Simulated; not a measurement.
# Cs: geometry relaxation (part 1 of 2)

- system: Cs (slab, 5 atoms in the cell)
- method: DFT, PBE, PAW with the program's default frozen-core files, scalar-relativistic, no spin polarisation

It belongs to a series of runs on one base structure; here: atoms relaxed, PAW files.

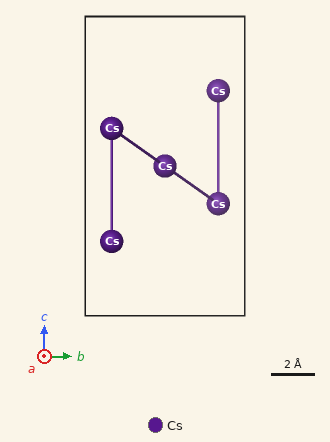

Fig. 1: The starting structure (ball-and-stick view of the cell of the calculation, with the vacuum cut short, along the a axis). An atom can appear more than once, as a periodic image. Near neighbours in the periodic cell (some may lie outside the picture): Cs has 4 Cs at 5.33 Å; Cs has 7 Cs at 5.33 Å; Cs has 6 Cs at 5.33 Å.

**Input**
```yaml
crystal:
  lattice:
    - [8.7035116222, 0.0, 0.0]
    - [-4.3517558111, 7.537462167, 0.0]
    - [0.0, 0.0, 27.1064]
  atoms:
    - { symbol: Cs, position: [0.833333333, 0.166666667, 0.3689167969] }
    - { symbol: Cs, position: [0.166666667, 0.833333333, 0.4344583982] }
    - { symbol: Cs, position: [0.5, 0.5, 0.5] }
    - { symbol: Cs, position: [0.833333333, 0.166666667, 0.5655416018] }
    - { symbol: Cs, position: [0.166666667, 0.833333333, 0.6310832031] }
kpoints:
  mp_grid: { grid: [6, 6, 1] }
scf:
  occupations: { method: fermi_dirac, width: 0.08 }
hamiltonian:
  xc: pbe
  pseudopotentials: { kind: paw }
output:
  forces: true
  stress: true
  eigenvalues: true
relax:
  f_tol: 0.01
  max_steps: 40
efield:
  axis: 3
  amplitude: 0
  dipole_correction: true
```

Machine: 2 threads of Arm Neoverse V2, 24 GiB of memory available, shared host.

Launch command:
```bash
dft run input.yaml --threads 2 --pin off --max-ram 4096MiB --backend cpu --events-out ev --progress --plain --runs-dir out
```

**Output**
```
Warning: output.stress: scf.convergence.dr2_threshold = 1e-7 eV (the SCF's general default) is looser than the 5e-10 eV advised for a printed stress (1e-10 eV for each atom of the cell: 5). What an SCF threshold leaves in a stress goes as its square root, and in the free energy as the threshold itself, and one threshold admits the most on a small cell: of the crystals measured, under no hybrid functional and no lock of the moments, on runs that ended without the residual-converged pass, on stresses that held no estimate of that error, the worst erred by over 100 MPa in a component at 1e-7 eV an atom and by under 5 at 1e-10. Every solve of this run answers to scf.convergence.dr2_threshold, and the tensor of one is reported: a single SCF on the reported geometry and on this run's grids (its basis.xc_grid and basis.ecutrho_ratio typed), with scf.convergence.dr2_threshold at 5e-10 eV or tighter, prints it and tightens no other solve. Else set scf.convergence.dr2_threshold to 5e-10 eV or tighter. The threshold is an SCF's pass mark: one that does not reach it within its budget of iterations ends unconverged, or closes short of it on a stop that the run arms, and scf.convergence.dr2_threshold's page says what that costs each kind of run
Engine: dft, aarch64-unknown-linux-gnu
Pseudopotentials: kind: paw
Pseudopotential: Cs, paw, valence charge 9, recommended cutoff 420 eV (normal), Cs.paw
Functional definition: PBE
  parameter kappa = 0.804
  parameter beta = 0.06672455060314922
  exchange = pbe_x(kappa = kappa, mu = beta*pi^2/3)
  correlation = pbe_c(beta = beta)
Crystal: 5 atoms, lattice volume = 1778.245 Å³
Basis set: ecut = 420 eV, 34873 PW (Γ), exchange–correlation on 120×120×384 points (8 copies of the dense FFT grid, shifted against one another)
Bands: 28, of which v1, the nominal top of the filled ones, is band 23 counted from 1 (22 counted from 0)
Symmetry: 6 space group operations
k-points: 7 of 36 (time reversal used)
Non-local potential: Cs, projectors of the file, l = 0: 3, l = 1: 2, l = 2: 2, l = 3: 2
PAW form: soft (Blöchl's): semilocal exchange-correlation on the pseudo side does not see the compensation charge
PAW one-centre angular grid: Cs, 194 points (default); XC on 64 Gauss nodes
Initial density: superposition of atomic densities (neutral atoms: chi_scale 0, normalization atom), corrected by the library's trained network
Initial wavefunctions: pseudopotential atomic-orbital guess
Functional: x = pbe(κ = 0.804, μ = 0.2195149727645171), c = pbe(β = 0.06672455060314922)
SCF iter   1: F=—  HF=-28353.320305 eV  |F-HF|=—  |Δ(HF+E_count)|=         —  Δρ=1.10e-3  dr2=6.63e-1  ethr=1.77e-3  p=0.000 e·Å  D=6.08e-15 V/Å  ΔV_dip=-0.00 eV  dr2_dipole=1.58e-7  V_vac-E_F(+/−)=1.59/1.59 eV  ⟨swp⟩=15.4  Hψ=1360  notcnv=0
efield: sawtooth ramp at fractional position 0.9500 (placed from the atoms, in the widest stretch of the axis that holds none; the zero of the levels goes with the place), width 0.1000; the density the first Hamiltonian is built on has a dipole p = 0.000 e·Å; the dipole correction subtracts the counter field D = 6.08e-15 V/Å, which shifts the + side's vacuum level by -0.00 eV against the − side's; the planar-averaged density in the ramp window peaks in size at 7.3e-7 e/Å³
preconditioner: auto → LDOS  [metal: Δε(μ)=0.151 eV  Ē_g=1.152 eV  σ=0.080 eV  W_gap=0.42  n_scr=96 (ndim 8)  ℏωp=2.0 eV  f_vac=0.589  D(μ)=4.87/eV (n_scr^D=6)  β→1.0]
SCF iter   2: F=—  HF=-28353.233540 eV  |F-HF|=—  |Δ(HF+E_count)|=   8.68e-2  Δρ=5.27e-4  dr2=1.13e-2  ethr=1.47e-3  p=0.000 e·Å  D=9.59e-6 V/Å  ΔV_dip=-0.00 eV  dr2_dipole=1.42e-7  V_vac-E_F(+/−)=1.97/1.97 eV  ⟨swp⟩=4.1  Hψ=301  notcnv=0
SCF iter   3: F=—  HF=-28353.234516 eV  |F-HF|=—  |Δ(HF+E_count)|=   9.76e-4  Δρ=2.44e-4  dr2=1.84e-3  ethr=2.52e-5  p=0.000 e·Å  D=1.58e-6 V/Å  ΔV_dip=-0.00 eV  dr2_dipole=1.45e-9  V_vac-E_F(+/−)=1.97/1.97 eV  ⟨swp⟩=3.0  Hψ=396  notcnv=0
SCF iter   4: F=—  HF=-28353.234272 eV  |F-HF|=—  |Δ(HF+E_count)|=   2.43e-4  Δρ=4.77e-5  dr2=1.13e-4  ethr=4.09e-6  p=-0.000 e·Å  D=-2.45e-7 V/Å  ΔV_dip=0.00 eV  dr2_dipole=2.50e-9  V_vac-E_F(+/−)=1.98/1.98 eV  ⟨swp⟩=2.1  Hψ=326  notcnv=0
SCF iter   5: F=—  HF=-28353.234296 eV  |F-HF|=—  |Δ(HF+E_count)|=   2.34e-5  Δρ=2.41e-5  dr2=3.85e-5  ethr=2.51e-7  p=0.000 e·Å  D=1.25e-6 V/Å  ΔV_dip=-0.00 eV  dr2_dipole=1.29e-10  V_vac-E_F(+/−)=1.99/1.99 eV  ⟨swp⟩=3.3  Hψ=319  notcnv=0
SCF iter   6: F=-28353.234292 eV  HF=-28353.234292 eV  |F-HF|=6.78e-7  |Δ(HF+E_count)|=   3.49e-6  Δρ=5.72e-6  dr2=1.62e-6  ethr=5.56e-9  p=-0.000 e·Å  D=-1.49e-7 V/Å  ΔV_dip=0.00 eV  dr2_dipole=5.79e-12  V_vac-E_F(+/−)=1.99/1.99 eV  ⟨swp⟩=14.9  Hψ=1309  notcnv=0
SCF 1 converged in 6 iterations: F = -28353.234292 eV  dr2 = 1.62e-6
  greatest PAW one-centre occupation: 0.930 electrons in one spin orbital (limit 2), on the Cs atom at site 4 (counted from 0), in its partial waves of l = 0
relax step   1: F+E_penalty+E_count = -28353.23429169 eV  Δ(F+E_penalty+E_count) = +0.000e0 eV  max|allowed force component| = 2.531e-2 eV/Å  Δτ_max = 0.0000 Å  (6 SCF iters, dr2 threshold 2.50e-6 eV, accepted)
Initial density: handed on by an earlier stage of this run
Initial wavefunctions: those handed on with the density
iter 1 solved again at ethr=1.56e-8 eV; its pass at ethr=3.10e-3 eV (dr2=7.01e-6 eV) is discarded
SCF iter   1: F=—  HF=-28353.234712 eV  |F-HF|=—  |Δ(HF+E_count)|=         —  Δρ=1.32e-5  dr2=6.79e-6  ethr=1.56e-8  p=-0.000 e·Å  D=-1.49e-7 V/Å  ΔV_dip=0.00 eV  dr2_dipole=5.78e-12  V_vac-E_F(+/−)=1.99/1.99 eV  ⟨swp⟩=3.6  Hψ=768  notcnv=0
efield: sawtooth ramp at fractional position 0.9500 (handed on by an earlier solve), width 0.1000; the density the first Hamiltonian is built on has a dipole p = -0.000 e·Å; the dipole correction subtracts the counter field D = -1.49e-7 V/Å, which shifts the + side's vacuum level by +0.00 eV against the − side's; the planar-averaged density in the ramp window peaks in size at 4.4e-7 e/Å³
preconditioner: auto → LDOS  [metal: Δε(μ)=0.167 eV  Ē_g=1.173 eV  σ=0.080 eV  W_gap=0.45  n_scr=96 (ndim 8)  ℏωp=2.0 eV  f_vac=0.576  D(μ)=5.62/eV (n_scr^D=6)  β→1.0]
SCF iter   2: F=—  HF=-28353.234701 eV  |F-HF|=—  |Δ(HF+E_count)|=   1.12e-5  Δρ=5.51e-6  dr2=2.35e-6  ethr=1.51e-8  p=0.000 e·Å  D=1.49e-7 V/Å  ΔV_dip=-0.00 eV  dr2_dipole=2.08e-13  V_vac-E_F(+/−)=1.99/1.99 eV  ⟨swp⟩=2.0  Hψ=334  notcnv=0
SCF iter   3: F=—  HF=-28353.234701 eV  |F-HF|=—  |Δ(HF+E_count)|=   2.80e-8  Δρ=3.56e-6  dr2=6.61e-7  ethr=5.23e-9  p=-0.000 e·Å  D=-7.62e-8 V/Å  ΔV_dip=0.00 eV  dr2_dipole=5.03e-14  V_vac-E_F(+/−)=1.99/1.99 eV  ⟨swp⟩=2.0  Hψ=321  notcnv=0
SCF iter   4: F=-28353.234701 eV  HF=-28353.234701 eV  |F-HF|=9.74e-9  |Δ(HF+E_count)|=   1.06e-7  Δρ=4.99e-7  dr2=1.35e-8  ethr=2.22e-10  p=0.000 e·Å  D=8.73e-9 V/Å  ΔV_dip=-0.00 eV  dr2_dipole=1.91e-14  V_vac-E_F(+/−)=1.99/1.99 eV  ⟨swp⟩=7.3  Hψ=1017  notcnv=0
SCF 2 converged in 4 iterations: F = -28353.234701 eV  dr2 = 1.35e-8
relax step   2: F+E_penalty+E_count = -28353.23470103 eV  Δ(F+E_penalty+E_count) = -4.093e-4 eV  max|allowed force component| = 2.381e-2 eV/Å  Δτ_max = 0.0082 Å  (4 SCF iters, accepted)
SCF iter   1: F=—  HF=-28353.236575 eV  |F-HF|=—  |Δ(HF+E_count)|=         —  Δρ=2.23e-4  dr2=1.88e-3  ethr=4.52e-5  p=0.000 e·Å  D=8.73e-9 V/Å  ΔV_dip=-0.00 eV  dr2_dipole=1.22e-12  V_vac-E_F(+/−)=1.99/1.99 eV  ⟨swp⟩=7.0  Hψ=779  notcnv=0
efield: sawtooth ramp at fractional position 0.9500 (handed on by an earlier solve), width 0.1000; the density the first Hamiltonian is built on has a dipole p = 0.000 e·Å; the dipole correction subtracts the counter field D = 8.73e-9 V/Å, which shifts the + side's vacuum level by -0.00 eV against the − side's; the planar-averaged density in the ramp window peaks in size at 4.8e-7 e/Å³
preconditioner: auto → LDOS  [metal: Δε(μ)=0.152 eV  Ē_g=1.176 eV  σ=0.080 eV  W_gap=0.42  n_scr=96 (ndim 8)  ℏωp=2.0 eV  f_vac=0.584  D(μ)=5.81/eV (n_scr^D=6)  β→1.0]
SCF iter   2: F=—  HF=-28353.237908 eV  |F-HF|=—  |Δ(HF+E_count)|=   1.33e-3  Δρ=9.07e-5  dr2=4.63e-4  ethr=4.17e-6  p=-0.000 e·Å  D=-1.79e-7 V/Å  ΔV_dip=0.00 eV  dr2_dipole=5.88e-13  V_vac-E_F(+/−)=2.01/2.01 eV  ⟨swp⟩=2.1  Hψ=391  notcnv=0
SCF iter   3: F=—  HF=-28353.237935 eV  |F-HF|=—  |Δ(HF+E_count)|=   2.67e-5  Δρ=5.23e-5  dr2=1.31e-4  ethr=1.03e-6  p=-0.000 e·Å  D=-1.29e-7 V/Å  ΔV_dip=0.00 eV  dr2_dipole=3.49e-15  V_vac-E_F(+/−)=2.01/2.01 eV  ⟨swp⟩=2.0  Hψ=370  notcnv=0
SCF iter   4: F=—  HF=-28353.237910 eV  |F-HF|=—  |Δ(HF+E_count)|=   2.49e-5  Δρ=8.67e-6  dr2=3.81e-6  ethr=2.92e-7  p=-0.000 e·Å  D=-1.07e-7 V/Å  ΔV_dip=0.00 eV  dr2_dipole=3.20e-16  V_vac-E_F(+/−)=2.01/2.01 eV  ⟨swp⟩=2.3  Hψ=331  notcnv=0
SCF iter   5: F=—  HF=-28353.238060 eV  |F-HF|=—  |Δ(HF+E_count)|=   1.50e-4  Δρ=2.66e-6  dr2=4.18e-7  ethr=8.46e-9  p=-0.000 e·Å  D=-9.43e-8 V/Å  ΔV_dip=0.00 eV  dr2_dipole=2.08e-14  V_vac-E_F(+/−)=2.01/2.01 eV  ⟨swp⟩=3.1  Hψ=407  notcnv=0
SCF iter   6: F=-28353.238060 eV  HF=-28353.238060 eV  |F-HF|=1.90e-8  |Δ(HF+E_count)|=   1.02e-7  Δρ=1.08e-6  dr2=5.69e-8  ethr=2.22e-10  p=-0.000 e·Å  D=-7.39e-8 V/Å  ΔV_dip=0.00 eV  dr2_dipole=9.67e-15  V_vac-E_F(+/−)=2.01/2.01 eV  ⟨swp⟩=12.9  Hψ=1002  notcnv=0
SCF 3 converged in 6 iterations: F = -28353.238060 eV  dr2 = 5.69e-8
relax step   3: F+E_penalty+E_count = -28353.23805972 eV  Δ(F+E_penalty+E_count) = -3.359e-3 eV  max|allowed force component| = 5.736e-3 eV/Å  Δτ_max = 0.1414 Å  (6 SCF iters, accepted)
SCF iter   1: F=—  HF=-28353.238037 eV  |F-HF|=—  |Δ(HF+E_count)|=         —  Δρ=3.27e-5  dr2=3.77e-5  ethr=1.42e-6  p=-0.000 e·Å  D=-7.39e-8 V/Å  ΔV_dip=0.00 eV  dr2_dipole=3.78e-16  V_vac-E_F(+/−)=2.01/2.01 eV  ⟨swp⟩=4.4  Hψ=600  notcnv=0
efield: sawtooth ramp at fractional position 0.9500 (handed on by an earlier solve), width 0.1000; the density the first Hamiltonian is built on has a dipole p = -0.000 e·Å; the dipole correction subtracts the counter field D = -7.39e-8 V/Å, which shifts the + side's vacuum level by +0.00 eV against the − side's; the planar-averaged density in the ramp window peaks in size at 3.6e-7 e/Å³
preconditioner: auto → LDOS  [metal: Δε(μ)=0.158 eV  Ē_g=1.177 eV  σ=0.080 eV  W_gap=0.43  n_scr=96 (ndim 8)  ℏωp=2.0 eV  f_vac=0.583  D(μ)=5.75/eV (n_scr^D=6)  β→1.0]
SCF iter   2: F=—  HF=-28353.238230 eV  |F-HF|=—  |Δ(HF+E_count)|=   1.93e-4  Δρ=1.49e-5  dr2=6.47e-6  ethr=8.37e-8  p=-0.000 e·Å  D=-1.37e-8 V/Å  ΔV_dip=0.00 eV  dr2_dipole=1.04e-13  V_vac-E_F(+/−)=2.01/2.01 eV  ⟨swp⟩=2.4  Hψ=423  notcnv=0
SCF iter   3: F=—  HF=-28353.238231 eV  |F-HF|=—  |Δ(HF+E_count)|=   1.13e-6  Δρ=6.15e-6  dr2=1.97e-6  ethr=1.44e-8  p=0.000 e·Å  D=4.09e-10 V/Å  ΔV_dip=-0.00 eV  dr2_dipole=1.52e-13  V_vac-E_F(+/−)=2.01/2.01 eV  ⟨swp⟩=2.6  Hψ=380  notcnv=0
SCF iter   4: F=—  HF=-28353.238232 eV  |F-HF|=—  |Δ(HF+E_count)|=   4.83e-7  Δρ=2.68e-6  dr2=3.03e-7  ethr=4.37e-9  p=-0.000 e·Å  D=-5.23e-9 V/Å  ΔV_dip=0.00 eV  dr2_dipole=2.87e-16  V_vac-E_F(+/−)=2.01/2.01 eV  ⟨swp⟩=2.1  Hψ=325  notcnv=0
SCF iter   5: F=-28353.238231 eV  HF=-28353.238231 eV  |F-HF|=2.21e-8  |Δ(HF+E_count)|=   2.45e-7  Δρ=6.53e-7  dr2=2.24e-8  ethr=2.22e-10  p=0.000 e·Å  D=3.83e-9 V/Å  ΔV_dip=-0.00 eV  dr2_dipole=2.98e-14  V_vac-E_F(+/−)=2.01/2.01 eV  ⟨swp⟩=12.0  Hψ=980  notcnv=0
SCF 4 converged in 5 iterations: F = -28353.238231 eV  dr2 = 2.24e-8
  greatest PAW one-centre occupation: 0.930 electrons in one spin orbital (limit 2), on the Cs atom at site 0 (counted from 0), in its partial waves of l = 0
relax step   4: F+E_penalty+E_count = -28353.23823129 eV  Δ(F+E_penalty+E_count) = -1.716e-4 eV  max|allowed force component| = 2.279e-3 eV/Å  Δτ_max = 0.0224 Å  (5 SCF iters, accepted)
```

Run time: the run behind this (5 atoms in its input) took 95 s (wall time) on 2 threads of Arm Neoverse V2. The machine was shared, and the program was a development build.
